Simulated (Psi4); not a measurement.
# AlH3S: excited-state calculation

The run: excited-state calculation of AlH3S, SMILES [AlH2][SH]. Method and program: TDDFT (B3LYP)/6-311G**, RKS (Psi4 1.11).

The geometry comes from this level: PBE0-D4/def2-TZVP.

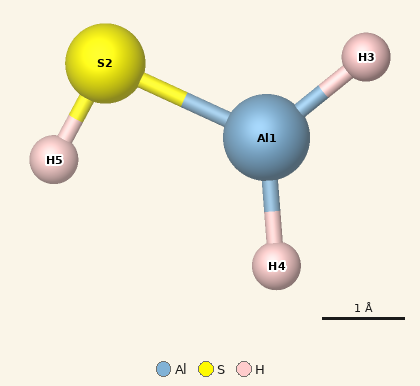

Figure 1. The structure (ball-and-stick view, seen on its broad side; atoms are numbered from 1 in the order of the input). Sticks mark near contacts. Bond lengths as drawn: Al–H 1.58 Å, Al–S 2.18 Å and H–S 1.34 Å.

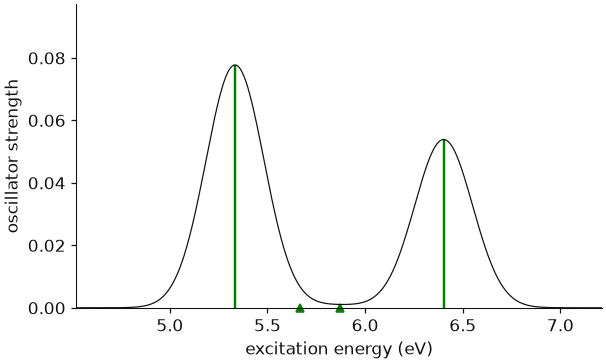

Figure 2. Computed excitations as sticks (degenerate states added up, dark ones marked on the axis), with a Gaussian envelope of 0.35 eV full width at half maximum, scaled to the tallest. Of the 4 states the lowest lies at 5.33 eV (f = 0.078); the strongest line is at 5.33 eV, or 232 nm (f = 0.078).

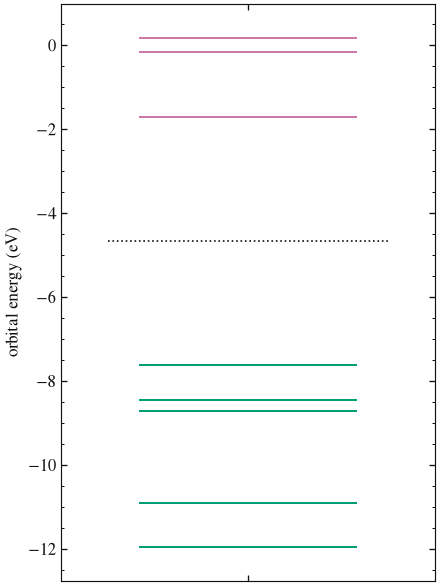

Figure 3. Orbital energies near the frontier; the dotted line parts filled from empty levels, and levels within 0.02 eV of each other stand side by side. Highest filled −7.63 eV, lowest empty −1.71 eV, 5.92 eV apart.

These pictures come from the run below.

### Input file (alh3s.in)
```python
memory 1600 MB

molecule mol {
  Al    -1.16426027    -0.12132042    -0.34336324
  S      2.13368977    -0.64836503     2.07227367
  H     -3.74487026    -1.22851095     0.66348284
  H     -0.83355819     1.31524938    -2.94116974
  H      3.70329629     0.54386318     0.47054181
  units bohr
  symmetry c1
}

set globals {
  basis                6-311G**
  reference            rks
  puream               true
  scf_type             pk
  dft_radial_points    99
  dft_spherical_points 590
  save_jk              true
}

from psi4.driver.procrouting.response.scf_response import tdscf_excitations
e_tot, wfn = energy("b3lyp", return_wfn=True)
states = tdscf_excitations(wfn, states=4, tda=False)
```

Launched with:
```bash
psi4 -i alh3s.in -o alh3s.out -n 1
```

### What the program printed
```
Psi4 1.11 release

   => Loading Basis Set <=

    Name: 6-311G**
    Role: ORBITAL
    Keyword: BASIS

         ---------------------------------------------------------
                                   SCF
                              RKS Reference
                        1 Threads,   1525 MiB Core
         ---------------------------------------------------------

  ==> Geometry <==

    Molecular point group: c1
    Full point group: C1

    Geometry (in Bohr), charge = 0, multiplicity = 1:

       Center              X                  Y                   Z               Mass
    ------------   -----------------  -----------------  -----------------  -----------------
         AL          -1.743877202202     0.255713260431    -1.233516865307    26.981538530000
         S            1.554072837798    -0.271331349569     1.182120044693    31.972071174400
         H           -4.324487192202    -0.851477269569    -0.226670785307     1.007825032230
         H           -1.413175122202     1.692283060431    -3.831323365307     1.007825032230
         H            3.123679357798     0.920896860431    -0.419611815307     1.007825032230

  Running in c1 symmetry.

  Rotational constants: A =      2.96015  B =      0.21579  C =      0.20113 [cm^-1]
  Rotational constants: A =  88743.06312  B =   6469.22983  C =   6029.67593 [MHz]
  Nuclear repulsion =   73.814899680884807

  Charge       = 0
  Multiplicity = 1
  Electrons    = 32
  Nalpha       = 16
  Nbeta        = 16

  ==> Algorithm <==

  SCF Algorithm Type is PK.
  DIIS enabled.
  MOM disabled.
  Fractional occupation disabled.
  Guess Type is SAD.
  Energy threshold   = 1.00e-06
  Density threshold  = 1.00e-06
  Integral threshold = 1.00e-12

  ==> Primary Basis <==

  Basis Set: 6-311G**
    Blend: 6-311G**
    Number of shells: 36
    Number of basis functions: 70
    Number of Cartesian functions: 72
    Spherical Harmonics?: true
    Max angular momentum: 2

  ==> DFT Potential <==

   => LibXC <=

    Version 7.1.2

   => Composite Functional: B3LYP <=

    B3LYP Hyb-GGA Exchange-Correlation Functional

    Deriv               =              1
    GGA                 =           TRUE
    Meta                =          FALSE

    Exchange Hybrid     =           TRUE
    MP2 Hybrid          =          FALSE

   => Exchange Functionals <=

    0.0800   Slater exchange
    0.7200         Becke 88

   => Exact (HF) Exchange <=

    0.2000               HF

   => Correlation Functionals <=

    0.1900   Vosko, Wilk & Nusair (VWN5_RPA)
    0.8100   Lee, Yang & Parr

   => LibXC Density Thresholds  <==

    XC_HYB_GGA_XC_B3LYP:  1.00E-15

   => Molecular Quadrature <=

    Radial Scheme          =       TREUTLER
    Pruning Scheme         =           NONE
    Nuclear Scheme         =       TREUTLER

    Blocking Scheme        =         OCTREE
    BS radius alpha        =              1
    Pruning alpha          =              1
    Radial Points          =             99
    Spherical Points       =            590
    Total Points           =         280959
    Total Blocks           =           2124
    Max Points             =            256
    Max Functions          =             68
    Weights Tolerance      =       1.00E-15

  ==> Integral Setup <==

  Using in-core PK algorithm.
   Calculation information:
      Number of atoms:                   5
      Number of AO shells:              36
      Number of primitives:             64
      Number of atomic orbitals:        72
      Number of basis functions:        70

      Integral cutoff                 1.00e-12
      Number of threads:                 1

  Performing in-core PK
  Using 6177710 doubles for integral storage.
  We computed 191367 shell quartets total.
  Whereas there are 222111 unique shell quartets.

  ==> DiskJK: Disk-Based J/K Matrices <==

    J tasked:                  Yes
    K tasked:                  Yes
    wK tasked:                  No
    Memory [MiB]:              721
    Schwarz Cutoff:          1E-12

  Cached 100.0% of DFT collocation blocks in 0.413 [GiB].

  Minimum eigenvalue in the overlap matrix is 1.7103354689E-02.
  Reciprocal condition number of the overlap matrix is 3.6233245640E-03.
    Using symmetric orthogonalization.

  ==> Pre-Iterations <==

  SCF Guess: Superposition of Atomic Densities via on-the-fly atomic UHF (no occupation information).

   -------------------------
    Irrep   Nso     Nmo
   -------------------------
     A         70      70
   -------------------------
    Total      70      70
   -------------------------

  ==> Iterations <==

                        Total Energy        Delta E     RMS |[F,P]|

   @RKS iter SAD:  -642.07453058676788   -6.42075e+02   0.00000e+00
   @RKS iter   1:  -642.41468972756036   -3.40159e-01   7.56993e-03 ADIIS/DIIS
   @RKS iter   2:  -642.41555535726127   -8.65630e-04   6.65173e-03 ADIIS/DIIS
   @RKS iter   3:  -642.50224340770762   -8.66881e-02   1.24284e-03 ADIIS/DIIS
   @RKS iter   4:  -642.50719966065390   -4.95625e-03   1.64179e-04 ADIIS/DIIS
   @RKS iter   5:  -642.50726076736703   -6.11067e-05   4.58253e-05 DIIS
   @RKS iter   6:  -642.50726733047020   -6.56310e-06   6.15590e-06 DIIS
   @RKS iter   7:  -642.50726746979205   -1.39322e-07   1.41225e-06 DIIS
   @RKS iter   8:  -642.50726747628892   -6.49686e-09   2.72214e-07 DIIS
  Energy and wave function converged.

  ==> Post-Iterations <==

   Electrons on quadrature grid:
      Ntotal   =   31.9999998971 ; deviation = -1.029e-07

    Orbital Energies [Eh]
    ---------------------

    Doubly Occupied:

       1A    -88.845034     2A    -56.033874     3A     -7.933463
       4A     -5.896218     5A     -5.892028     6A     -5.889788
       7A     -4.145063     8A     -2.702437     9A     -2.696684
      10A     -2.694352    11A     -0.730897    12A     -0.439964
      13A     -0.400954    14A     -0.320818    15A     -0.311149
      16A     -0.280526

    Virtual:

      17A     -0.062711    18A     -0.006286    19A      0.006454
      20A      0.043681    21A      0.055416    22A      0.094803
      23A      0.101117    24A      0.117221    25A      0.148880
      26A      0.184079    27A      0.190478    28A      0.209112
      29A      0.330134    30A      0.361160    31A      0.377368
      32A      0.424407    33A      0.427122    34A      0.529730
      35A      0.594368    36A      0.624407    37A      0.636594
      38A      0.646747    39A      0.666200    40A      0.698495
      41A      0.728782    42A      0.819159    43A      0.870510
      44A      0.930424    45A      1.079992    46A      1.391601
      47A      1.416815    48A      1.430250    49A      1.442724
      50A      1.471931    51A      1.541874    52A      1.596953
      53A      1.625499    54A      1.760838    55A      1.886137
      56A      2.008409    57A      2.079634    58A      2.484034
      59A      2.519859    60A      2.601423    61A      4.154946
      62A      7.736039    63A      7.859851    64A      8.059135
      65A      8.157049    66A     17.224437    67A     17.292679
      68A     17.317220    69A    120.084615    70A    188.915334

    Final Occupation by Irrep:
              A
    DOCC [    16 ]
    NA   [    16 ]
    NB   [    16 ]

  @RKS Final Energy:  -642.50726747628892

   => Energetics <=

    Nuclear Repulsion Energy =             73.8148996808848068
    One-Electron Energy =               -1036.0999715587659011
    Two-Electron Energy =                 356.4495334737139842
    DFT Exchange-Correlation Energy =     -36.6717290721217566
    Empirical Dispersion Energy =           0.0000000000000000
    VV10 Nonlocal Energy =                  0.0000000000000000
    Total Energy =                       -642.5072674762889164

Computation Completed

Properties will be evaluated at   0.000000,   0.000000,   0.000000 [a0]

Properties computed using the SCF density matrix

 Multipole Moments:

 ------------------------------------------------------------------------------------
     Multipole            Electronic (a.u.)      Nuclear  (a.u.)        Total (a.u.)
 ------------------------------------------------------------------------------------

 L = 1.  Multiply by 2.5417464519 to convert [e a0] to [Debye]
 Dipole X            :          0.3483174           -0.4192212           -0.0709038
 Dipole Y            :         -0.5276435            0.7446734            0.2170299
 Dipole Z            :          1.1554214           -1.5994045           -0.4439831
 Magnitude           :                                                    0.4992498

 ------------------------------------------------------------------------------------

	total time  =          4 seconds =       0.07 minutes

******************************************************************************************
**********                               WARNING                                **********
**********       The names of excited state variables changed between 1.5       **********
**********     and 1.6. For a quick solution, remove the symmetry specifier     **********
**********   from the variable name. For full details, see 'Notes on Psivars'   **********
**********                        in the documentation.                         **********
******************************************************************************************

         ---------------------------------------------------------
                         TDSCF excitation energies
         ---------------------------------------------------------

  ==> Options <==

     Residual threshold  : 1.0000e-04
     Initial guess       : denominators
     Reference           : RHF
     Solver type         : RPA (Hamiltonian)

  ==> Requested Excitations <==

      4 singlet states with A symmetry

  ==> Seeking the lowest 4 singlet states with A symmetry

                        Generalized Hamiltonian Solver

  ==> Options <==

    Max number of iterations        = 60
    Eigenvector tolerance           = 1.0000e-04
    Max number of expansion vectors = 800

  => Iterations <=
                              Max[D[value]]     Max[|R|]   # vectors
  HamiltonianSolver iter   1:   2.37273e-01  1.51023e-01     16
  HamiltonianSolver iter   2:   8.90996e-03  4.20009e-02     24
  HamiltonianSolver iter   3:   2.53407e-04  1.28680e-02     32
  HamiltonianSolver iter   4:   2.10182e-05  3.93515e-03     40
  HamiltonianSolver iter   5:   1.25590e-06  1.15172e-03     48
  HamiltonianSolver iter   6:   6.79997e-08  3.50874e-04     56
  HamiltonianSolver iter   7:   5.35975e-09  8.07994e-05     60      Converged

******************************************************************************************
**********                               WARNING                                **********
**********  Length-gauge rotatory strengths are **NOT** gauge-origin invariant  **********
******************************************************************************************

                                    Excitation Energy         Total Energy        Oscillator Strength             Rotatory Strength
     #   Sym: GS->ES (Trans)        au              eV              au          au (length)    au (velocity)    au (length)    au (velocity)
    ---- -------------------- --------------- --------------- --------------- --------------- --------------- --------------- ---------------
     1        A->A (1 A)       0.19601         5.33367        -642.31126       0.0778          0.0549         -0.0000         -0.0000
     2        A->A (1 A)       0.20818         5.66496        -642.29908       0.0001          0.0002          0.0000          0.0000
     3        A->A (1 A)       0.21569         5.86912        -642.29158       0.0008          0.0014         -0.0000         -0.0000
     4        A->A (1 A)       0.23528         6.40223        -642.27199       0.0539          0.0491          0.0000          0.0000

Contributing excitations and de-excitations
Only contributions with abs(coeff) > 1.00e-01 will be printed:

Excited State    1 (1 A):   0.19601 au   232.46 nm f = 0.0778
  Sums of squares: Xssq =  1.005049e+00; Yssq =  5.048815e-03; Xssq - Yssq =  1.000000e+00
     15a  ->  18a     0.110474 ( 1.220%)
     16a  ->  17a    -0.980254 (96.090%)

Excited State    2 (1 A):   0.20818 au   218.86 nm f = 0.0001
  Sums of squares: Xssq =  1.000543e+00; Yssq =  5.425307e-04; Xssq - Yssq =  1.000000e+00
     14a  ->  17a     0.148745 ( 2.213%)
     15a  ->  17a     0.987126 (97.442%)

Excited State    3 (1 A):   0.21569 au   211.25 nm f = 0.0008
  Sums of squares: Xssq =  1.000463e+00; Yssq =  4.630859e-04; Xssq - Yssq =  1.000000e+00
     14a  ->  17a    -0.983992 (96.824%)
     15a  ->  17a     0.145131 ( 2.106%)

Excited State    4 (1 A):   0.23528 au   193.66 nm f = 0.0539
  Sums of squares: Xssq =  1.000854e+00; Yssq =  8.536804e-04; Xssq - Yssq =  1.000000e+00
     16a  ->  18a    -0.925078 (85.577%)
     16a  ->  19a     0.349267 (12.199%)
     16a  ->  20a    -0.107819 ( 1.162%)

******************************************************************************************
**********                               WARNING                                **********
**********       The names of excited state variables changed between 1.5       **********
**********     and 1.6. For a quick solution, remove the symmetry specifier     **********
**********   from the variable name. For full details, see 'Notes on Psivars'   **********
**********                        in the documentation.                         **********
******************************************************************************************

    Psi4 run time: 0:00:16.33
```

### Key numbers

```json
{"quantity": "outcome", "value": "converged"}
{"quantity": "total energy", "value": "−642.507267 hartree"}
{"quantity": "basis functions", "value": "70"}
{"quantity": "HOMO", "value": "−7.63 eV"}
{"quantity": "LUMO", "value": "−1.71 eV"}
{"quantity": "dipole moment", "value": "1.27 D"}
{"quantity": "lowest excitation", "value": "5.33 eV"}
{"quantity": "hardware", "value": "1 thread of INTEL XEON PLATINUM @ 2.30GHz (Emerald Rapids), 24 GiB of memory available, shared host"}
{"quantity": "wall time", "value": "17 s"}
{"quantity": "peak memory", "value": "0.7 GiB"}
```
